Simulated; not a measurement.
**How fast states decay through KLiI2O6**

Wanted: the relaxed cell of KLiI2O6, its band edges and its decay constants. It is built by putting Li for part of the K in the KIO3 structure of space group R3c, with the volume rescaled by atomic radii. The parent structure comes from the Materials Project.

Program: an electronic-structure code. Level of theory: r2SCAN DFT, plane waves, PAW files, in the first sound run; inputs show where later runs differ. Results are calculated unless marked as measured.

The structure was built from a prototype and need not be the compound's stable phase.

**1. Set-up**

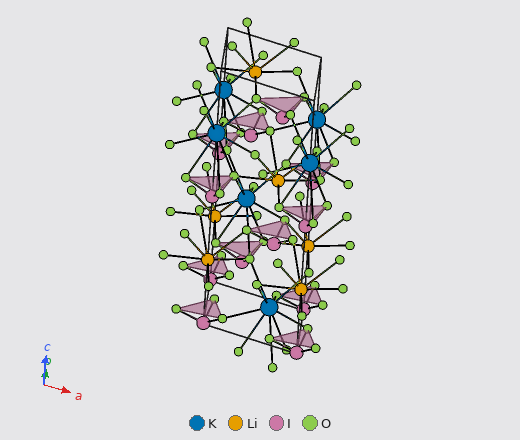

The starting structure, seen slightly off an axis (potassium blue, lithium orange, iodine pink, oxygen green). This picture shows the conventional cell, with its axes. Some periodic images of atoms are drawn too.

Coordinates:

```cif
data_structure
_symmetry_space_group_name_H-M 'R3:H'
_symmetry_Int_Tables_number 146
_cell_length_a 5.9745
_cell_length_b 5.9745
_cell_length_c 14.6572
_cell_angle_alpha 90.000
_cell_angle_beta 90.000
_cell_angle_gamma 120.000
_cell_volume 453.09
loop_
_atom_site_label
_atom_site_type_symbol
_atom_site_symmetry_multiplicity
_atom_site_Wyckoff_symbol
_atom_site_fract_x
_atom_site_fract_y
_atom_site_fract_z
_atom_site_occupancy
K1 K 3 a 0.66667 0.33333 0.08754 1
Li1 Li 3 a 0.00000 0.00000 0.25421 1
I1 I 3 a 0.00000 0.00000 0.00410 1
I2 I 3 a 0.33333 0.66667 0.17076 1
O1 O 9 b 0.08680 0.28696 0.05977 1
O2 O 9 b 0.53350 0.95363 0.22644 1
```

**2. Cell and atoms at rest**

The substituted atoms don't fit the parent's cell, so cell and atoms relax together. A small smearing keeps the run stable in case the gap closes on the way.

File input.yaml:

```yaml
crystal:
  lattice:
    - [2.987266175, 1.7246989303, 4.885727546]
    - [-2.987266175, 1.7246989303, 4.885727546]
    - [0.0, -3.4493978605, 4.885727546]
  atoms:
    - { symbol: K, position: [0.24579014, 0.24579014, 0.24579014] }
    - { symbol: Li, position: [0.74579014, 0.74579014, 0.74579014] }
    - { symbol: I, position: [0.99590327, 0.99590327, 0.99590327] }
    - { symbol: I, position: [0.49590327, 0.49590327, 0.49590327] }
    - { symbol: O, position: [0.22718776, 0.74006483, 0.85343315] }
    - { symbol: O, position: [0.85343315, 0.22718776, 0.74006483] }
    - { symbol: O, position: [0.74006483, 0.85343315, 0.22718776] }
    - { symbol: O, position: [0.72718776, 0.35343315, 0.24006483] }
    - { symbol: O, position: [0.24006483, 0.72718776, 0.35343315] }
    - { symbol: O, position: [0.35343315, 0.24006483, 0.72718776] }
kpoints:
  mp_grid: { grid: [4, 4, 4] }
scf:
  occupations: { method: gaussian, width: 0.03 }
hamiltonian:
  xc: r2scan
output:
  forces: true
  stress: true
relax:
  f_tol: 0.02
  max_steps: 60
  cell: {}
```

Started as:

```sh
dft run input.yaml --threads 2 --pin off --max-ram 4096MiB --backend cpu --events-out ev --progress --plain --runs-dir out
```

Numbers of over 12 decimals in the logs are rounded to 6 here.

Output:

```text
Engine: dft, aarch64-unknown-linux-gnu
Pseudopotentials: kind: paw
Pseudopotential: K, paw, valence charge 9, recommended cutoff 500 eV (meta_gga), K.paw
Pseudopotential: Li, paw, valence charge 3, recommended cutoff 500 eV (meta_gga), Li.paw
Pseudopotential: I, paw, valence charge 17, recommended cutoff 500 eV (meta_gga), I.paw
Pseudopotential: O, paw, valence charge 6, recommended cutoff 500 eV (meta_gga), O.paw
Functional definition: r2SCAN
  parameter k0 = 0.174
  parameter k1 = 0.065
  parameter a1 = 4.9479
  exchange = r2scan_x(k0 = k0, k1 = k1, a1 = a1)
  correlation = r2scan_c
Crystal: 10 atoms, lattice volume = 151.032 Å³
Basis set: ecut = 500 eV, 3839 PW (Γ), exchange–correlation on 180×180×180 points (64 copies of the dense FFT grid, shifted against one another)
Bands: 51, of which v1, the nominal top of the filled ones, is band 41 counted from 1 (40 counted from 0)
Symmetry: 3 space group operations
Space group: R3 (ITA 146), of the structure as read, at distance tolerance 5.3e-5 Å
k-points: 14 of 64 (time reversal used)
Non-local potential: K, projectors of the file, l = 0: 3, l = 1: 2, l = 2: 2
Non-local potential: Li, projectors of the file, l = 0: 3, l = 1: 2, l = 2: 1
Non-local potential: I, projectors of the file, l = 0: 2, l = 1: 2, l = 2: 2, l = 3: 2
Non-local potential: O, projectors of the file, l = 0: 2, l = 1: 2, l = 2: 1
PAW form: soft (Blöchl's): semilocal exchange-correlation on the pseudo side does not see the compensation charge
PAW frozen core: K, regenerated for the run's functional (the file was generated under x = pbe(κ = 0.804, μ = 0.219515), c = pbe(β = 0.066725))
PAW frozen core: I, regenerated for the run's functional (the file was generated under x = pbe(κ = 0.804, μ = 0.219515), c = pbe(β = 0.066725))
PAW frozen core: O, regenerated for the run's functional (the file was generated under x = pbe(κ = 0.804, μ = 0.219515), c = pbe(β = 0.066725))
PAW one-centre angular grid: K, 302 points (default); XC on 160 Gauss nodes
PAW one-centre angular grid: Li, 302 points (default); XC on 327 of its mesh's 2665 points in the sphere
PAW one-centre angular grid: I, 590 points (default); XC on 160 Gauss nodes
PAW one-centre angular grid: O, 302 points (default); XC on 160 Gauss nodes
Initial density: superposition of atomic densities (neutral atoms: chi_scale 0, normalization atom), corrected by the library's trained network
Initial wavefunctions: pseudopotential atomic-orbital guess
Functional: x = r2scan, c = r2scan; τ floored in thin density (d = 2e-4 eV/Å³)
SCF iter   1: F=—  HF=-20206.777448 eV  |F-HF|=—  |Δ(HF+E_count)|=         —  Δρ=8.10e-3  dr2=9.75e-2  dr2_τ=6.77e-1  ethr=1.77e-3  ⟨swp⟩=8.2  Hψ=3807  notcnv=0  defer=7
preconditioner: auto → Resta (q_TF=auto, 2.464 Å⁻¹)  ε∞=3.2  [insulator: Δε(μ)=3.547 eV  Ē_g=15.568 eV  σ=0.030 eV  W_gap=1.00  n_scr=32 (ndim 8)  ℏωp=23.0 eV  f_vac=0.122  D(μ)=0.00/eV (n_scr^D=0)  ε∞_Penn≈3.2]
SCF iter   2: F=—  HF=-20206.933968 eV  |F-HF|=—  |Δ(HF+E_count)|=   1.57e-1  Δρ=4.86e-3  dr2=1.91e-2  dr2_τ=2.03e-3  ethr=1.19e-4  ⟨swp⟩=3.0  Hψ=1376  notcnv=0  defer=68
SCF iter   3: F=—  HF=-20206.932589 eV  |F-HF|=—  |Δ(HF+E_count)|=   1.38e-3  Δρ=1.17e-3  dr2=1.77e-3  dr2_τ=2.28e-4  ethr=2.33e-5  ⟨swp⟩=2.4  Hψ=1077  notcnv=0  defer=54
automatic band count: iteration 3 solves 50 bands in place of 51: the levels show a gap, and the empty bands left out lie too high to hold charge; the band table lists the bands solved (type scf.n_extra_bands for more)
SCF iter   4: F=—  HF=-20206.932672 eV  |F-HF|=—  |Δ(HF+E_count)|=   8.37e-5  Δρ=2.45e-4  dr2=6.44e-5  dr2_τ=9.50e-6  ethr=2.16e-6  ⟨swp⟩=2.0  Hψ=1069  notcnv=0  defer=54
SCF iter   5: F=—  HF=-20206.932804 eV  |F-HF|=—  |Δ(HF+E_count)|=   1.31e-4  Δρ=7.48e-5  dr2=1.00e-5  dr2_τ=6.09e-7  ethr=7.86e-8  ⟨swp⟩=2.0  Hψ=1057  notcnv=0  defer=54
SCF iter   6: F=—  HF=-20206.932809 eV  |F-HF|=—  |Δ(HF+E_count)|=   5.26e-6  Δρ=4.40e-5  dr2=2.65e-6  dr2_τ=3.00e-7  ethr=1.22e-8  ⟨swp⟩=2.0  Hψ=1094  notcnv=0  defer=54
SCF iter   7: F=—  HF=-20206.932808 eV  |F-HF|=—  |Δ(HF+E_count)|=   4.46e-7  Δρ=1.19e-5  dr2=2.41e-7  dr2_τ=2.33e-8  ethr=3.23e-9  ⟨swp⟩=2.3  Hψ=1031  notcnv=0  defer=54
SCF iter   8: F=-20206.932808 eV  HF=-20206.932808 eV  |F-HF|=4.97e-9  |Δ(HF+E_count)|=   1.20e-8  Δρ=3.36e-6  dr2=2.37e-8  dr2_τ=1.48e-9  ethr=1.22e-10  ⟨swp⟩=4.4  Hψ=2338  notcnv=0
SCF 1 converged in 8 iterations: F = -20206.932808 eV  dr2 = 2.37e-8
  greatest PAW one-centre occupation: 0.999 electrons in one spin orbital (limit 2), on the I atom at site 2 (counted from 0), in its partial waves of l = 2
relax step   1: F+E_penalty+E_count = -20206.93280832 eV  Δ(F+E_penalty+E_count) = +0.000e0 eV  max|allowed force component| = 5.573e0 eV/Å  Δτ_max = 0.0000 Å  P = +18.329 GPa  Ω = 151.032 Å³  (8 SCF iters, dr2 threshold 1.00e-7 eV, accepted)
Crystal: 10 atoms, lattice volume = 167.728 Å³
Basis set: ecut = 500 eV, 4279 PW (Γ), exchange–correlation on 180×180×180 points (64 copies of the dense FFT grid, shifted against one another)
Initial density: handed on by an earlier stage of this run
Initial wavefunctions: those handed on with the density
iter 1 solved again at ethr=7.62e-4 eV; its pass at ethr=3.10e-3 eV (dr2=6.25e-1 eV) is discarded
SCF iter   1: F=—  HF=-20206.841789 eV  |F-HF|=—  |Δ(HF+E_count)|=         —  Δρ=2.38e-2  dr2=6.29e-1  dr2_τ=5.83e0  ethr=7.62e-4  ⟨swp⟩=1.9  Hψ=4212  notcnv=0
automatic band count: iteration 1 solves 48 bands in place of 51: the levels show a gap, and the empty bands left out lie too high to hold charge; the band table lists the bands solved (type scf.n_extra_bands for more)
preconditioner: auto → Resta (q_TF=auto, 2.422 Å⁻¹)  ε∞=3.6  [insulator: Δε(μ)=3.455 eV  Ē_g=13.481 eV  σ=0.030 eV  W_gap=1.00  n_scr=50 (ndim 8)  ℏωp=21.8 eV  f_vac=0.159  D(μ)=0.00/eV (n_scr^D=0)  ε∞_Penn≈3.6]
SCF iter   2: F=—  HF=-20208.293237 eV  |F-HF|=—  |Δ(HF+E_count)|=    1.45e0  Δρ=1.12e-2  dr2=1.27e-1  dr2_τ=1.02e-2  ethr=7.62e-4  ⟨swp⟩=3.6  Hψ=1331  notcnv=0  defer=3
SCF iter   3: F=—  HF=-20208.295505 eV  |F-HF|=—  |Δ(HF+E_count)|=   2.27e-3  Δρ=2.94e-3  dr2=1.32e-2  dr2_τ=6.97e-4  ethr=1.55e-4  ⟨swp⟩=4.5  Hψ=1251  notcnv=0  defer=3
SCF iter   4: F=—  HF=-20208.297838 eV  |F-HF|=—  |Δ(HF+E_count)|=   2.33e-3  Δρ=1.43e-3  dr2=3.34e-3  dr2_τ=3.99e-4  ethr=1.61e-5  ⟨swp⟩=2.7  Hψ=1104  notcnv=0  defer=3
SCF iter   5: F=—  HF=-20208.297436 eV  |F-HF|=—  |Δ(HF+E_count)|=   4.03e-4  Δρ=6.99e-4  dr2=7.89e-4  dr2_τ=7.17e-5  ethr=4.08e-6  ⟨swp⟩=2.0  Hψ=1146  notcnv=0  defer=3
[...]
relax step   7: F+E_penalty+E_count = -20209.05703600 eV  Δ(F+E_penalty+E_count) = -2.381e-2 eV  max|allowed force component| = 3.368e-1 eV/Å  Δτ_max = 0.0740 Å  P = +0.400 GPa  Ω = 159.332 Å³  energy of the carried Pulay correction = -3.532e-3 eV  (7 SCF iters, dr2 threshold 1.00e-6 eV, accepted)
relax step   8: F+E_penalty+E_count = -20209.06213947 eV  Δ(F+E_penalty+E_count) = -5.103e-3 eV  max|allowed force component| = 2.175e-1 eV/Å  Δτ_max = 0.0238 Å  P = +0.069 GPa  Ω = 159.723 Å³  energy of the carried Pulay correction = -3.694e-3 eV  (7 SCF iters, dr2 threshold 1.00e-6 eV, accepted)
relax step   9: F+E_penalty+E_count = -20209.06508930 eV  Δ(F+E_penalty+E_count) = -2.950e-3 eV  max|allowed force component| = 4.451e-2 eV/Å  Δτ_max = 0.0189 Å  P = +0.040 GPa  Ω = 160.075 Å³  energy of the carried Pulay correction = -3.839e-3 eV  (6 SCF iters, dr2 threshold 1.00e-6 eV, accepted)
relax step  10: F+E_penalty+E_count = -20209.06595672 eV  Δ(F+E_penalty+E_count) = -8.674e-4 eV  max|allowed force component| = 6.130e-2 eV/Å  Δτ_max = 0.0291 Å  P = +0.133 GPa  Ω = 159.923 Å³  energy of the carried Pulay correction = -3.776e-3 eV  (8 SCF iters, dr2 threshold 1.24e-7 eV, accepted)
relax step  11: F+E_penalty+E_count = -20209.06625386 eV  Δ(F+E_penalty+E_count) = -2.971e-4 eV  max|allowed force component| = 1.665e-2 eV/Å  Δτ_max = 0.0115 Å  P = +0.050 GPa  Ω = 160.083 Å³  energy of the carried Pulay correction = -3.842e-3 eV  (6 SCF iters, dr2 threshold 2.35e-7 eV, accepted)
relax step  12: F+E_penalty+E_count = -20209.06639580 eV  Δ(F+E_penalty+E_count) = -1.419e-4 eV  max|allowed force component| = 1.004e-2 eV/Å  Δτ_max = 0.0103 Å  P = +0.000 GPa  Ω = 160.136 Å³  energy of the carried Pulay correction = -3.864e-3 eV  (8 SCF iters, dr2 threshold 1.28e-8 eV, accepted)
relax step  13: F+E_penalty+E_count = -20209.07788217 eV  Δ(F+E_penalty+E_count) = -1.149e-2 eV  max|allowed force component| = 9.184e-3 eV/Å  Δτ_max = 0.0000 Å  P = +0.124 GPa  Ω = 160.136 Å³  stress off target by 3.12e-1 GPa  SCF on the basis re-selected at this cell (its energy is not comparable with the rows above)  (8 SCF iters)
relax step  14: F+E_penalty+E_count = -20209.07918131 eV  Δ(F+E_penalty+E_count) = -1.299e-3 eV  max|allowed force component| = 2.076e-2 eV/Å  Δτ_max = 0.0173 Å  P = +0.044 GPa  Ω = 161.049 Å³  energy of the carried Pulay correction = -2.930e-4 eV  (6 SCF iters, dr2 threshold 2.43e-7 eV, accepted)
relax step  15: F+E_penalty+E_count = -20209.07917601 eV  Δ(F+E_penalty+E_count) = +5.291e-6 eV  max|allowed force component| = 1.362e-2 eV/Å  Δτ_max = 0.0129 Å  P = +0.004 GPa  Ω = 161.331 Å³  energy of the carried Pulay correction = -3.810e-4 eV  (8 SCF iters, dr2 threshold 2.69e-8 eV, accepted)
iter 1 solved again at ethr=6.67e-7 eV; its pass at ethr=3.10e-3 eV (dr2=5.47e-4 eV) is discarded
SCF iter   1: F=—  HF=-20209.079343 eV  |F-HF|=—  |Δ(HF+E_count)|=         —  Δρ=1.06e-4  dr2=4.11e-7  dr2_τ=4.80e-7  ethr=6.67e-7  ⟨swp⟩=3.8  Hψ=5460  notcnv=0
eigensolver tolerance schedule: the retry pair's looser diagonalisation over-reported the residual by 1329.87 of it (diagonalisation noise at 0.40 of the residual, at the tolerance the schedule requests for it); recorded, not acted on — ethr = c·dr2/N_el stays at c = 1.0e-1
preconditioner: auto → Resta (q_TF=auto, 2.437 Å⁻¹)  ε∞=3.3  [insulator: Δε(μ)=3.435 eV  Ē_g=14.575 eV  σ=0.030 eV  W_gap=1.00  n_scr=34 (ndim 8)  ℏωp=22.3 eV  f_vac=0.108  D(μ)=0.00/eV (n_scr^D=0)  ε∞_Penn≈3.3]
SCF iter   2: F=—  HF=-20209.079529 eV  |F-HF|=—  |Δ(HF+E_count)|=   1.86e-4  Δρ=5.37e-5  dr2=1.05e-7  dr2_τ=2.47e-6  ethr=5.01e-10  ⟨swp⟩=2.6  Hψ=1243  notcnv=0
SCF iter   3: F=—  HF=-20209.079535 eV  |F-HF|=—  |Δ(HF+E_count)|=   5.97e-6  Δρ=3.40e-6  dr2=1.24e-8  dr2_τ=4.10e-9  ethr=1.29e-10  ⟨swp⟩=2.0  Hψ=1148  notcnv=0
SCF iter   4: F=—  HF=-20209.079535 eV  |F-HF|=—  |Δ(HF+E_count)|=   5.18e-9  Δρ=6.04e-7  dr2=2.62e-10  dr2_τ=9.78e-11  ethr=1.51e-11  ⟨swp⟩=2.0  Hψ=1063  notcnv=0
SCF iter   5: F=-20209.079535 eV  HF=-20209.079535 eV  |F-HF|=0.00e0  |Δ(HF+E_count)|=  4.95e-10  Δρ=2.68e-7  dr2=6.09e-11  dr2_τ=9.45e-12  ethr=1.00e-12  ⟨swp⟩=4.7  Hψ=2362  notcnv=0
SCF 16 converged in 5 iterations: F = -20209.079535 eV  dr2 = 6.09e-11
relax step  16: F+E_penalty+E_count = -20209.07953523 eV  Δ(F+E_penalty+E_count) = -3.592e-4 eV  max|allowed force component| = 1.362e-2 eV/Å  Δτ_max = 0.0000 Å  P = +0.001 GPa  Ω = 161.331 Å³  stress off target by 2.68e-3 GPa  SCF on the basis re-selected at this cell (its energy is not comparable with the rows above)  (5 SCF iters)
basis re-selected at this cell: Δ(F+E_penalty+E_count) = -3.592e-4 eV, ΔP = -0.003 GPa vs the last step (what re-selecting the basis moved, of the pressure what is left beyond the Pulay correction that the steps carried, after the strain that the cell walked since its last selection, with what the two solves' SCF thresholds leave and, on support functions, any second-order correction that the steps lacked; it is no m [...]
SCF converged after 5 iterations
Free energy (F): -20209.079535 eV
Harris-Foulkes:  -20209.079535 eV  (|F-HF|=0.00e0)
Internal energy: -20209.079535 eV  (E = F + TS)
E sigma→0 (E₀):  -20209.079535 eV
Fermi energy:    6.501014 eV
--- Per-component energies (eV) ---
  E_band       = -1168.296999
  E_kinetic    = 1713.344729
  E_local      = -7423.498721  (includes V_loc(G=0)·N_el)
  E_nonlocal   = 82.286225
  E_hartree    = 3308.435207
  E_xc         = -825.631714
  E_vxc        = -1117.445930  (∫ρ·V_xc dr)
  E_paw        = -11444.408676  (= ΣΔE_a)
  E_vpaw       = -1111.718020  (= ΣTr[D̂ρ^β])
  E_aug_tail   = 0.006275  (compensation charges beyond the density's cutoff)
  E_vtau       = 71.858158  (kinetic-family band-sum trace: ∫τ·v_τ [+ j·A + Jᵃ·Aᵃ] dr)
  E_ewald      = -5619.371135
  E_core_change = -0.241725  (= ΣΔE_core)
  E_smearing   = -0.000000  (= −TS)
  E_closure    = 0.000000  (closes the sum)
  Σ components = -20209.079535   (vs F -20209.079535, Δ=0.00e0)
--- Forces (eV/Å), atoms counted from 1 ---
  atom   1  K      0.00000000     0.00000000     0.00047180
  atom   2  Li    -0.00000000     0.00000000     0.00902137
  atom   3  I     -0.00000000     0.00000000     0.00771776
  atom   4  I     -0.00000000    -0.00000000    -0.01361451
  atom   5  O     -0.00543070    -0.00310321     0.00263326
  atom   6  O      0.00540281    -0.00315152     0.00263326
  atom   7  O      0.00002789     0.00625473     0.00263326
  atom   8  O      0.00581717     0.00194221    -0.00382945
  atom   9  O     -0.00459059     0.00406671    -0.00382945
  atom  10  O     -0.00122658    -0.00600892    -0.00382945
  max |Σ_I F_I| component: 7.85e-6 eV/Å
--- Stress (GPa, compression-positive) ---
        0.002678       0.000001      -0.000000
       -0.000001       0.002678      -0.000000
       -0.000000      -0.000000      -0.001360
  P = ⅓ Tr σ = 0.0013 GPa (0.013 kbar)
--- Relaxed structure (14 steps of the walk, 14 accepted, 2 SCFs on fresh bases) ---
  F+E_penalty+E_count = -20209.07953523 eV   max|allowed force component| = 1.362e-2 eV/Å   (the final SCF, on the basis selected at the relaxed cell)
  cell:  # Å, volume = 161.3308 Å³
    - [2.876300, 1.660633, 5.629351]
    - [-2.876300, 1.660633, 5.629351]
    - [2.234270619063731e-18, -3.321265, 5.629351]
  atoms:
    - { symbol: K, position: [0.244956, 0.244956, 0.244956] }
    - { symbol: Li, position: [0.695082, 0.695082, 0.695082] }
    - { symbol: I, position: [1.008893, 1.008893, 1.008893] }
    - { symbol: I, position: [0.486740, 0.486740, 0.486740] }
    - { symbol: O, position: [0.276776, 0.749897, 0.849003] }
    - { symbol: O, position: [0.849003, 0.276776, 0.749897] }
    - { symbol: O, position: [0.749897, 0.849003, 0.276776] }
    - { symbol: O, position: [0.707322, 0.458848, 0.147241] }
    - { symbol: O, position: [0.147241, 0.707322, 0.458848] }
    - { symbol: O, position: [0.458848, 0.147241, 0.707322] }
```

Run time: 3.4 min. Hardware: 2 threads of Arm Neoverse V1, shared host; peak memory 0.88 GiB; 6.5 min of CPU time.

Step by step:

```
step  energy less that of the first step (eV)  largest force component (eV/Å)  pressure (GPa)  volume (Å³)
   1                                   0.0000                          5.5727           18.33       151.03
   2                                  -1.3647                          0.8500            1.01       167.73
   3                                  -1.6783                          0.8219           -2.61       165.95
   4                                  -1.9016                          1.6644           -3.24       160.71
   5                                  -2.0602                          0.3894            0.32       155.02
   6                                  -2.1004                          0.4654            0.43       156.69
   7                                  -2.1242                          0.3368            0.40       159.33
   8                                  -2.1293                          0.2175            0.07       159.72
   9                                  -2.1323                          0.0445            0.04       160.07
  10                                  -2.1331                          0.0613            0.13       159.92
  11                                  -2.1334                          0.0166            0.05       160.08
  12                                  -2.1336                          0.0100            0.00       160.14
 13*                                  -2.1451                          0.0092            0.12       160.14
  14                                  -2.1464                          0.0208            0.04       161.05
  15                                  -2.1464                          0.0136            0.00       161.33
 16*                                  -2.1467                          0.0136            0.00       161.33
```

Relaxation steps marked * repeat the geometry before them on a plane-wave basis chosen anew for their cell, so energy and pressure can jump there.

The run keeps the 3 symmetry operations that it works with, so distortions that break them were not tested.

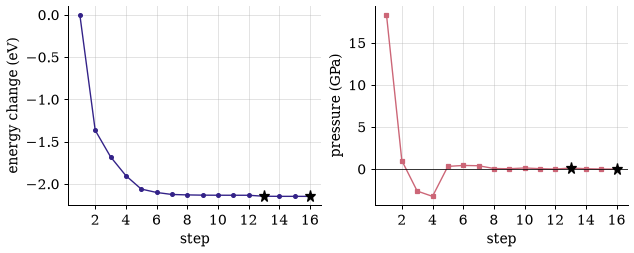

Energy and pressure along the relaxation. Stars mark steps on a basis chosen anew.

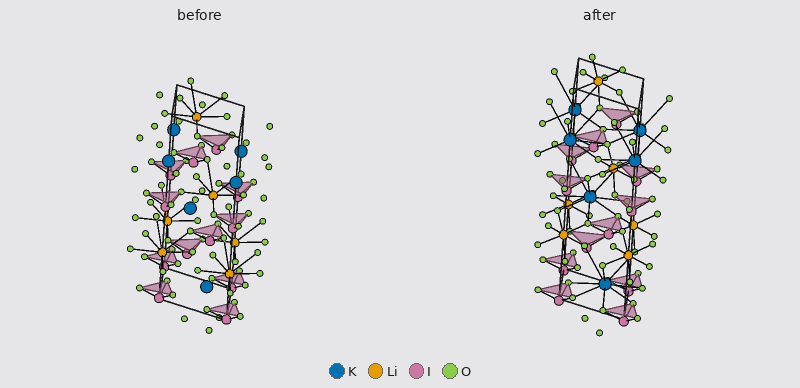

The structure before and after the relaxation, drawn at the same scale. Bonds to atoms that aren't drawn are left out.

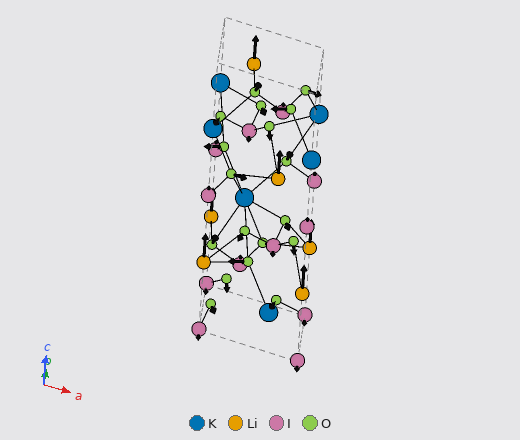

Displacements in the relaxation, exaggerated, measured against the changing cell; the longest in the cell stands for 0.86 Å. Bonds to atoms that aren't drawn are left out. Some periodic images of atoms are drawn too.

```
     cell as run  before  after   change
           a (Å)   5.981  6.536   +9.3 %
           b (Å)   5.981  6.536   +9.3 %
           c (Å)   5.981  6.536   +9.3 %
           α (°)   59.93  52.22  -12.9 %
           β (°)   59.93  52.22  -12.9 %
           γ (°)   59.93  52.22  -12.9 %
volume (Å³/atom)   15.10  16.13   +6.8 %
```

The atoms that moved most (Å, as changes of fractional coordinates times the final cell):

```
atom      dx      dy      dz  length
 Li2   0.000   0.000  -0.856   0.856
  O9  -0.210  -0.537  -0.041   0.578
 O10   0.570   0.087  -0.041   0.578
  O8  -0.360   0.450  -0.041   0.578
  O6  -0.155   0.042   0.310   0.349
  O7   0.041  -0.156   0.310   0.349
  O5   0.114   0.113   0.310   0.349
  I3   0.000   0.000   0.219   0.219
```

Final coordinates:

```cif
data_structure
_symmetry_space_group_name_H-M 'P 1'
_symmetry_Int_Tables_number 1
_cell_length_a 6.5361
_cell_length_b 6.5361
_cell_length_c 6.5361
_cell_angle_alpha 52.216
_cell_angle_beta 52.216
_cell_angle_gamma 52.216
_cell_volume 161.33
loop_
_atom_site_label
_atom_site_type_symbol
_atom_site_fract_x
_atom_site_fract_y
_atom_site_fract_z
_atom_site_occupancy
K1 K 0.24496 0.24496 0.24496 1
Li2 Li 0.69508 0.69508 0.69508 1
I3 I 0.00889 0.00889 0.00889 1
I4 I 0.48674 0.48674 0.48674 1
O5 O 0.27678 0.74990 0.84900 1
O6 O 0.84900 0.27678 0.74990 1
O7 O 0.74990 0.84900 0.27678 1
O8 O 0.70732 0.45885 0.14724 1
O9 O 0.14724 0.70732 0.45885 1
O10 O 0.45885 0.14724 0.70732 1
```

Numbers from this step:

```yaml
free_energy: -20209.0795 eV
fermi_energy: 6.501 eV
pressure: 0.001332 GPa
```

The largest force component on a free atom ends at 0.014 eV/Å.

(Part 1 of 3 ends here.)

[Logs are printed without paths, hosts, clocks, repeated set-up lines and the standing remarks that a program may print on its own settings, such as how far it seeks lower states.]

[Hosts, paths, dates, database ids (printed as entryN), source tags and the programs' standing remarks are cut or masked in the printed files.]
